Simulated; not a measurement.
# A low-energy model for ReBr2 (1T sheet): bands, U and J

How strongly is the local Coulomb interaction screened in ReBr2 (1T sheet)?

Program: an electronic-structure code. Level of theory: non-magnetic PBEsol, then constrained RPA, plane waves, PAW. Results are calculated unless marked as measured.

**1. The starting structure**

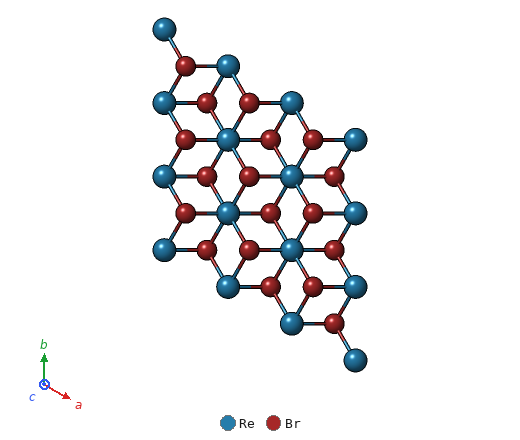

The cell as given, from above (rhenium blue, bromine red). 3×3×1 cells are drawn. Some periodic images of atoms are drawn too.

The cell holds 3 atoms: 1 Re and 2 Br. Its edges and angles: a = 3.776 Å, b = 3.776 Å, c = 30.253 Å, α = 90.0°, β = 90.0°, γ = 120.0°. Vacuum lies along c.

The structure was relaxed with PBEsol. The structure was generated from a model, not taken from a measurement. The runs that relaxed it are not among those shown. The program's search for lower electronic states was switched off, so nothing shows that the state found is the lowest. Spin-orbit coupling is left out unless a step names it. The default PAW set here is soft_2. Its files were made with PBE. The Coulomb interaction is cut off across the vacuum.

**2. PBEsol bands and orbital weights**

This step: DFT, PBEsol, plane waves, PAW.

The input, input.yaml:

```yaml
crystal:
  lattice:
    - [0.0, 2.67022749, 2.67022749]
    - [2.67022749, -2.67022749, 0.0]
    - [17.46662, 17.46662, -17.46662]
  atoms:
    - { symbol: Re, position: [0.0, 0.0, 0.3177617107] }
    - { symbol: Br, position: [0.3333333333, 0.6666666667, 0.3603084514] }
    - { symbol: Br, position: [0.6666666667, 0.3333333333, 0.27521497] }
  periodic: [true, true, false]
kpoints:
  mp_grid: { grid: [6, 6, 1] }
  band_path:
    path:
      - [0.0, 0.0, 0.0]
      - [0.5, 0.0, 0.0]
      - [0.33333333, 0.33333333, 0.0]
      - [0.0, 0.0, 0.0]
    npoints: 10
hamiltonian:
  xc: pbesol
scf:
  occupations: { method: gaussian, width: 0.08 }
  n_extra_bands: 19
  max_iter: 150
  lower_state_search: "off"
output:
  eigenvalues: true
  forces: true
  stress: true
  fatbands: true
  write_density: true
  write_potential: true
  elf: true
  volumetric_format: npy
```

The run is started by

```sh
dft run input.yaml --threads 4 --pin off --max-ram 14745MiB --backend cpu --events-out ev --progress --plain --runs-dir out
```

Numbers of over 12 decimals in the logs are rounded to 6 here.

Output:

```text
scf.n_extra_bands = 19 over 15 filled bands (N_el = 29.0): the run solves 34 bands
Engine: dft, aarch64-unknown-linux-gnu
Pseudopotentials: kind: paw
Pseudopotential: Re, paw, valence charge 15, recommended cutoff 420 eV (normal), Re.paw
Pseudopotential: Br, paw, valence charge 7, recommended cutoff 420 eV (normal), Br.paw
Functional definition: PBEsol
  exchange = pbesol_x
  correlation = pbesol_c
Crystal: 3 atoms, lattice volume = 373.617 Å³
Basis set: ecut = 420 eV, 7325 PW (Γ), exchange–correlation on 54×54×432 points (8 copies of the dense FFT grid, shifted against one another)
Bands: 34, of which v1, the nominal top of the filled ones, is band 15 counted from 1 (14 counted from 0)
Symmetry: 12 space group operations
Space group: P-3m1 (ITA 164), of the structure as read, at distance tolerance 7.2e-5 Å
k-points: 7 of 36
Non-local potential: Re, projectors of the file, l = 0: 3, l = 1: 2, l = 2: 2, l = 3: 1
Non-local potential: Br, projectors of the file, l = 0: 2, l = 1: 2, l = 2: 2
PAW form: soft (Blöchl's): semilocal exchange-correlation on the pseudo side does not see the compensation charge
PAW frozen core: Re, regenerated for the run's functional, and the local potential with it (the file was generated under x = pbe(κ = 0.804, μ = 0.219515), c = pbe(β = 0.066725))
PAW frozen core: Br, regenerated for the run's functional, and the local potential with it (the file was generated under x = pbe(κ = 0.804, μ = 0.219515), c = pbe(β = 0.066725))
PAW one-centre angular grid: Re, 590 points (default); XC on 64 Gauss nodes
PAW one-centre angular grid: Br, 110 points (default); XC on 64 Gauss nodes
Initial density: superposition of atomic densities (neutral atoms: chi_scale 0, normalization atom), corrected by the library's trained network
Initial wavefunctions: pseudopotential atomic-orbital guess
Functional: x = pbesol(κ = 0.804, μ = 0.123457), c = pbesol(β = 0.046)
SCF iter   1: F=—  HF=-16208.580727 eV  |F-HF|=—  |Δ(HF+E_count)|=         —  Δρ=8.05e-3  dr2=1.71e-1  ethr=1.77e-3  ⟨swp⟩=11.9  Hψ=2012  notcnv=0  defer=53
preconditioner: auto → LDOS  [insulator: Δε(μ)=0.149 eV  Ē_g=13.361 eV  σ=0.080 eV  W_gap=0.80  n_scr=16 (ndim 8)  ℏωp=8.8 eV  f_vac=0.788  D(μ)=2.14/eV (n_scr^D=8)  ε∞_Penn≈1.4  β→1.0]
SCF iter   2: F=—  HF=-16208.641297 eV  |F-HF|=—  |Δ(HF+E_count)|=   6.06e-2  Δρ=1.26e-2  dr2=4.72e-1  ethr=5.88e-4  ⟨swp⟩=2.9  Hψ=493  notcnv=0  defer=81  recentre
SCF iter   3: F=—  HF=-16208.539611 eV  |F-HF|=—  |Δ(HF+E_count)|=   1.02e-1  Δρ=1.48e-3  dr2=6.71e-3  ethr=5.88e-4  ⟨swp⟩=3.1  Hψ=378  notcnv=0  defer=81
SCF iter   4: F=—  HF=-16208.538485 eV  |F-HF|=—  |Δ(HF+E_count)|=   1.13e-3  Δρ=3.85e-4  dr2=1.45e-3  ethr=2.31e-5  ⟨swp⟩=3.9  Hψ=457  notcnv=0  defer=81
SCF iter   5: F=—  HF=-16208.538364 eV  |F-HF|=—  |Δ(HF+E_count)|=   1.21e-4  Δρ=3.01e-4  dr2=4.10e-4  ethr=4.99e-6  ⟨swp⟩=2.7  Hψ=260  notcnv=0  defer=81
SCF iter   6: F=—  HF=-16208.538319 eV  |F-HF|=—  |Δ(HF+E_count)|=   4.57e-5  Δρ=9.40e-5  dr2=7.12e-5  ethr=1.41e-6  ⟨swp⟩=1.3  Hψ=161  notcnv=0  defer=81
SCF iter   7: F=—  HF=-16208.538425 eV  |F-HF|=—  |Δ(HF+E_count)|=   1.07e-4  Δρ=1.52e-5  dr2=8.08e-7  ethr=2.46e-7  ⟨swp⟩=2.9  Hψ=330  notcnv=0  defer=81
SCF iter   8: F=-16208.538426 eV  HF=-16208.538426 eV  |F-HF|=8.51e-8  |Δ(HF+E_count)|=   5.71e-7  Δρ=5.72e-6  dr2=5.09e-8  ethr=3.45e-10  ⟨swp⟩=29.0  Hψ=3334  notcnv=0
SCF 1 converged in 8 iterations: F = -16208.538426 eV  dr2 = 5.09e-8
  greatest PAW one-centre occupation: 0.999 electrons in one spin orbital (limit 2), on the Re atom at site 0 (counted from 0), in its partial waves of l = 0
NSCF: frozen V_eff on 31 k-points
WARN: The input density's exchange-correlation potential varies sharply where the density is thin. Do not read a vacuum level from v_tot or v_xc, or from such a field of the output density. On a cell that repeats whose density bears no net charge and no dipole along the vacuum's axis use v_es (v_loc + v_h of the components); under efield.dipole_correction with no amplitude use v_es + v_field, which holds any external [...]
SCF converged after 8 iterations
Free energy (F): -16208.538426 eV
Harris-Foulkes:  -16208.538426 eV  (|F-HF|=8.51e-8)
Internal energy: -16208.519906 eV  (E = F + TS)
E sigma→0 (E₀):  -16208.529166 eV
Entropy (-TS):   -0.018520 eV (-6.173 meV/atom)
Fermi energy:    -3.885977 eV
--- Per-component energies (eV) ---
  E_band       = -660.797419
  E_kinetic    = 809.339955
  E_local      = -40965.734318  (includes V_loc(G=0)·N_el)
  E_nonlocal   = 196.481013
  E_hartree    = 19989.051658
  E_xc         = -921.914728
  E_vxc        = -509.119122  (∫ρ·V_xc dr)
  E_paw        = -12938.317456  (= ΣΔE_a)
  E_vpaw       = -169.878777  (= ΣTr[D̂ρ^β])
  E_aug_tail   = -0.000076  (compensation charges beyond the density's cutoff)
  E_ewald      = 17622.156244
  E_core_change = 0.417802  (= ΣΔE_core)
  E_smearing   = -0.018520  (= −TS)
  E_closure    = -0.000000  (closes the sum)
  Σ components = -16208.538426   (vs F -16208.538426, Δ=0.00e0)
--- Forces (eV/Å), atoms counted from 1 ---
  atom   1  Re     0.00000000     0.00000000     0.00000000
  atom   2  Br    -0.00696295    -0.00696295     0.00696295
  atom   3  Br     0.00696295     0.00696295    -0.00696295
  max |Σ_I F_I| component: 6.94e-18 eV/Å
--- 2D stress c σ (N/m, compression-positive) ---
        0.035184      -0.017592       0.017592
       -0.017592       0.035184       0.017592
        0.017592       0.017592       0.035184
  P = ½ c Tr σ = 0.0528 N/m
--- Band table (eV; the first three rows and the last of 7) ---
  k-point 0: bands = [... 11 lower, -7.5544, -5.1352, -5.1352, -4.3475, -1.4524 (-1.4524°), -1.4524 (-1.4524°), -1.4246 (-1.4246°), -0.4509 (-0.4514°), ... 15 higher]
  k-point 1: bands = [... 11 lower, -7.5518, -5.0769, -4.5621, -3.8773, -2.4402, -1.7107, -0.6418 (-0.6418°), 0.0488 (0.0447°), ... 15 higher]
  k-point 2: bands = [... 11 lower, -7.8878, -5.2345, -4.0502, -3.8103, -2.1442, -1.6823, -0.1649 (-0.1649°), 0.8235 (0.8234°), ... 15 higher]
  k-point 6: bands = [... 11 lower, -8.9255, -4.8142, -3.8560, -3.8560, -1.9475, -1.9475, 1.1327, 2.6068, ... 15 higher]
  ° read free of the cell's end (the report's vacuum.weakly_bound_levels)
  °? not known for the slab's own: over its row's bound_up_to_ev there, or no deeper under its free states than its continued_xc_part_ev in size
```

Run time: 6.5 s. Hardware: 4 threads of Arm Neoverse V2, shared host; peak memory 0.67 GiB.

Reading the cycles: dr2 is the Hartree energy of the density residual (eV), the measure of convergence; HF is the Harris–Foulkes estimate of the energy, which meets the free energy F at convergence.

Electronic bands along the path, in eV, zero at the Fermi level:

```tsv
point	band 12	band 13	band 14	band 15	band 16	band 17	band 18	band 19
Γ	-3.67	-1.25	-1.25	-0.46	2.43	2.43	2.46	3.44
M	-4.52	-1.42	-0.29	-0.13	2.45	2.57	3.87	4.16
K	-5.04	-0.93	0.03	0.03	1.94	1.94	5.02	6.49
Γ	-3.67	-1.25	-1.25	-0.46	2.43	2.43	2.46	3.44
```

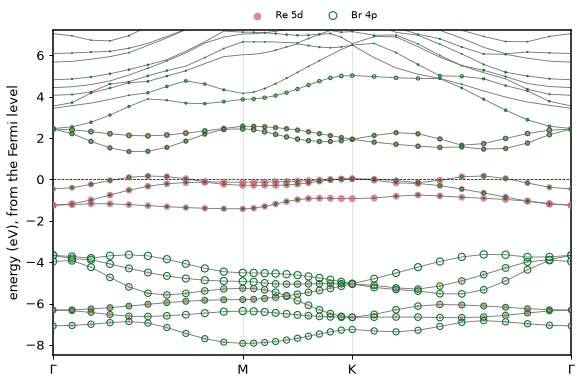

Electronic bands along the path; dots are coloured as in the legend, and their area grows with the weight.

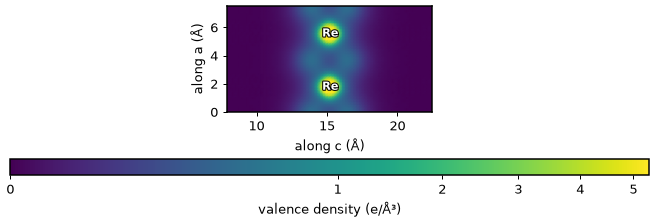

Valence density in the ca plane at fractional y = 0.000, with atoms of Re within 0.2 Å of it. It is the smooth field of the valence electrons, not physical close to the nuclei. The map starts off the cell's origin, so that atoms lie inside it. The colour scale is stretched toward low values. The far vacuum is left out of the map.

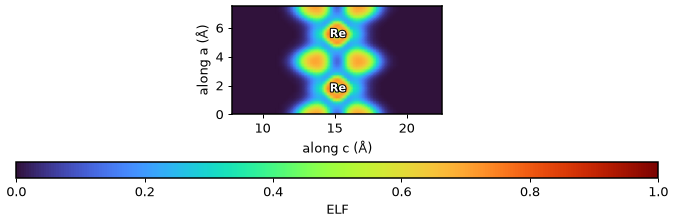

ELF in the ca plane at fractional y = 0.000, with atoms of Re within 0.2 Å of it. It is the smooth field of the valence electrons, not physical close to the nuclei. The map starts off the cell's origin, so that atoms lie inside it. The far vacuum is left out of the map.

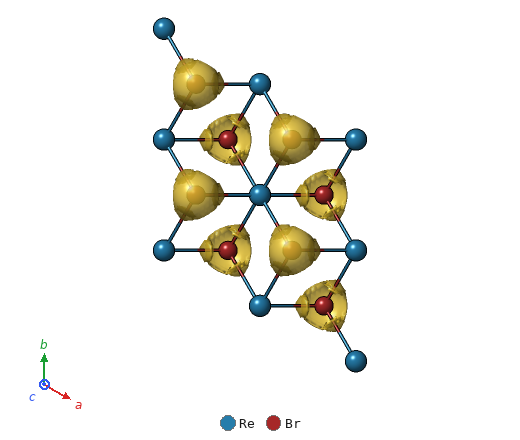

Surface of ELF = 0.85. 2×2×1 cells are drawn.

**3. Constrained RPA: Re t2g, bands v3 to v1, 6×6×1 mesh, medium accuracy**

Constrained RPA screens the interaction with every transition except those inside the target bands, which a later many-body model would treat itself.

This step: constrained RPA on PBEsol, plane waves, PAW.

input.yaml, the sections that differ from step 2:

```yaml
kpoints:
  mp_grid: { grid: [6, 6, 1] }
output:
  crpa:
    kmesh: [6, 6, 1]
    target_bands: [v3, v1]
    projections: [{ species: Re, l: d, shell: 5, orbitals: [dxz, dyz, dxy] }]
  local_orbitals:
    kmesh: [12, 12, 1]
    orbitals: [{ species: Re, l: d, shell: 5, orbitals: [dxz, dyz, dxy] }]
    window: { bands: [v3, v1] }
    seedname: lo
# crystal, hamiltonian, scf: as in step 2
```

Output:

```text
[...]
Crystal: 3 atoms, lattice volume = 373.617 Å³
Basis set: ecut = 420 eV, 7325 PW (Γ)
Bands: 34, of which v1, the nominal top of the filled ones, is band 15 counted from 1 (14 counted from 0)
Symmetry: 12 space group operations
[...]
k-points: 7 of 36
[...]
SCF iter   1: F=—  HF=-16208.580998 eV  |F-HF|=—  |Δ(HF+E_count)|=         —  Δρ=8.05e-3  dr2=1.71e-1  ethr=1.77e-3  ⟨swp⟩=12.0  Hψ=2052  notcnv=0  defer=53
[...]
SCF iter   8: F=-16208.538706 eV  HF=-16208.538706 eV  |F-HF|=4.69e-8  |Δ(HF+E_count)|=   5.70e-7  Δρ=5.33e-6  dr2=5.01e-8  ethr=3.45e-10  ⟨swp⟩=17.6  Hψ=2327  notcnv=0
SCF 1 converged in 8 iterations: F = -16208.538706 eV  dr2 = 5.01e-8
[...]
NSCF: frozen V_eff on 22 k-points
[...]
cRPA screening: q 1/36
cRPA screening: q 2/36
cRPA screening: q 8/36 (q-point 3)
cRPA screening: q 14/36 (q-point 4)
cRPA screening: q 17/36 (q-point 8)
cRPA screening: q 23/36 (q-point 9)
cRPA screening: q 35/36 (q-point 15)
SCF converged after 8 iterations
Free energy (F): -16208.538706 eV
[...]
Internal energy: -16208.520186 eV  (E = F + TS)
E sigma→0 (E₀):  -16208.529446 eV
Entropy (-TS):   -0.018521 eV (-6.174 meV/atom)
Fermi energy:    -3.886045 eV
[...]
--- Band table (eV; the first three rows and the last of 7) ---
  k-point 0: bands = [... 11 lower, -7.5544, -5.1353, -5.1353, -4.3475, -1.4524, -1.4524, -1.4251, -0.4521, ... 15 higher]
  k-point 1: bands = [... 11 lower, -7.5519, -5.0770, -4.5621, -3.8773, -2.4403, -1.7107, -0.6426, 0.0424, ... 15 higher]
  k-point 2: bands = [... 11 lower, -7.8879, -5.2346, -4.0503, -3.8103, -2.1443, -1.6823, -0.1652, 0.8226, ... 15 higher]
  k-point 6: bands = [... 11 lower, -8.9256, -4.8142, -3.8560, -3.8560, -1.9476, -1.9476, 1.1325, 2.6067, ... 15 higher]
  the weakly bound empty levels are not read free of the cell's end (no_gap_told)
--- cRPA (band scheme, projected local orbitals): target bands 13..15 (1-based), 3 Wannier function(s), 6×6×1 mesh, 30 bands' worth read of 35 solved, ecut_chi 136.0 eV, v(q+G=0) probe_charge, pair densities all_electron ---
  χ-basis size per q: N_G = 1322..1401
  window electrons = 5.0000, filled by tetrahedron_uncorrected; constrained ε̄⁻¹(q = 0, 0) head = 0.614958; min gauge Gram eig = 0.7027
  Kanamori averages over each shell's own Wannier functions (sites counted from 0, functions from 1):
    Site 0, 5D, 3 of 5 d orbitals (Wannier functions 1, 2, 3; wannier90's mr 2, 3, 5):
      screened: U = 2.8244 eV, U' = 2.2494 eV, J = 0.2593 eV
      screened, to within: U = 6.9e-3 eV, U' = 6.9e-3 eV, J = 5.0e-4 eV
      bare: V = 10.5751 eV, V' = 9.7232 eV, J = 0.3921 eV
  Hermiticity witness max|P − P†| over intra, direct and exchange elements: 7.11e-15 eV (screened), 2.30e-17 eV (bare)
  Reality witness max|Im| over intra, direct and exchange elements: 7.60e-17 eV (screened), 2.52e-17 eV (bare)
```

Elapsed: 1.8 min, on 4 threads; peak memory 1.8 GiB; 7.1 min of CPU time.

Numbers from this step:

```yaml
u: 2.824 eV
u_prime_inter_orbital: 2.249 eV
j: 0.2593 eV
bare_v: 10.58 eV
bare_j: 0.3921 eV
stated_bound_on_u: 0.006862 eV
u_over_bare_v: 0.2671
electrons_in_the_window: 5.000
head_of_the_constrained_inverse_dielectric_matrix: 0.6150
least_eigenvalue_of_the_projection_s_overlap: 0.7027
target_functions: 3
bands_in_the_sums: 30
r_m_s_miss_of_the_model_bands: 3.54e-4 eV
width_of_the_target_bands: 1.589 eV
weight_of_the_projected_orbitals_in_the_window: 0.8656
```

On the Re t2g shell, screening brings the on-site interaction from 10.6 eV down to U = 2.82 eV.

Kanamori averages over each shell's functions. Crpa shells, by row:

```tsv
site	element	shell	orbitals	U (eV)	U' (eV)	J (eV)	bare V (eV)	bare V' (eV)	bare J (eV)	bound on U (eV)
1	Re	5D	3	2.824	2.249	0.2593	10.58	9.723	0.3921	0.006862
```

Density-density elements U_iijj, eV. U matrix, by row:

```tsv
orbital	Re1 dxz	Re1 dyz	Re1 dxy
Re1 dxz	2.824	2.249	2.249
Re1 dyz	2.249	2.824	2.249
Re1 dxy	2.249	2.249	2.824
```

Exchange elements U_ijji, eV. J matrix, by row:

```tsv
orbital	Re1 dxz	Re1 dyz	Re1 dxy
Re1 dxz	-	0.259	0.259
Re1 dyz	0.259	-	0.259
Re1 dxy	0.259	0.259	-
```

Projected local orbitals of the target window. The electronic bands at the labelled points (eV, zero at the Fermi level; # counts the bands kept):

```tsv
point	#1	#2	#3
Γ	-1.25	-1.25	-0.46
M	-1.42	-0.29	-0.13
K	-0.93	0.03	0.03
Γ	-1.25	-1.25	-0.46
```

The same for Kohn-Sham, solved directly:

```tsv
point	#1	#2	#3
Γ	-1.25	-1.25	-0.46
M	-1.42	-0.29	-0.13
K	-0.93	0.03	0.03
Γ	-1.25	-1.25	-0.46
```

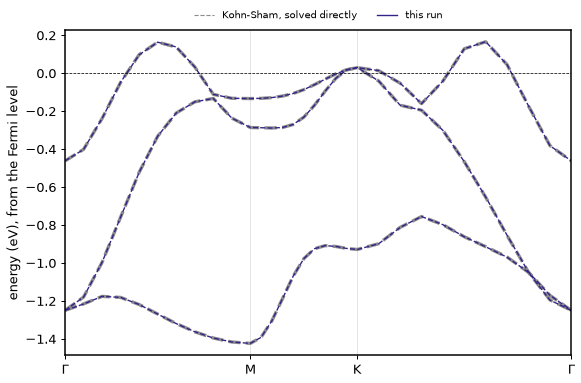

Electronic bands along the path; dashed: Kohn-Sham, solved directly.

Onsite levels, by row:

```tsv
orbital	level less Fermi level (eV)
Re1 dxz	-0.4828
Re1 dyz	-0.4828
Re1 dxy	-0.4828
```

Largest distinct elements between sites. Hoppings, by row:

```tsv
from	to	cell	distance (Å)	t (eV)
Re1 dyz	Re1 dyz	1 0 0	3.776	-0.2436
Re1 dxy	Re1 dxy	0 2 0	7.553	-0.1144
Re1 dyz	Re1 dxy	1 1 0	3.776	-0.0916
Re1 dxz	Re1 dxz	1 0 0	3.776	0.0687
Re1 dxy	Re1 dxz	1 2 0	6.541	0.063
Re1 dxy	Re1 dxz	0 -1 0	3.776	-0.0453
Re1 dyz	Re1 dxz	2 0 0	7.553	0.0098
Re1 dxy	Re1 dxy	-1 -2 0	6.541	-0.0072
Re1 dxy	Re1 dxy	0 3 0	11.33	-0.0061
Re1 dxy	Re1 dyz	-2 -2 0	7.553	0.0054
Re1 dyz	Re1 dyz	-3 -1 0	9.991	-0.005
Re1 dxz	Re1 dxz	-4 -4 0	15.11	-0.0046
```

[end of part 1 of 2]

[Paths, hosts, dates, memory and timing lines, banners, echoed tables and standing remarks are left out of the program output.]

[Logs are printed without paths, hosts, clocks, repeated set-up lines and the standing remarks that a program may print on its own settings, such as how far it seeks lower states.]

[Runs of the session that timed out or met a known fault of the program may be left out.]

[Hosts, paths, dates, database ids (printed as entryN), source tags and the programs' standing remarks are cut or masked in the printed files.]
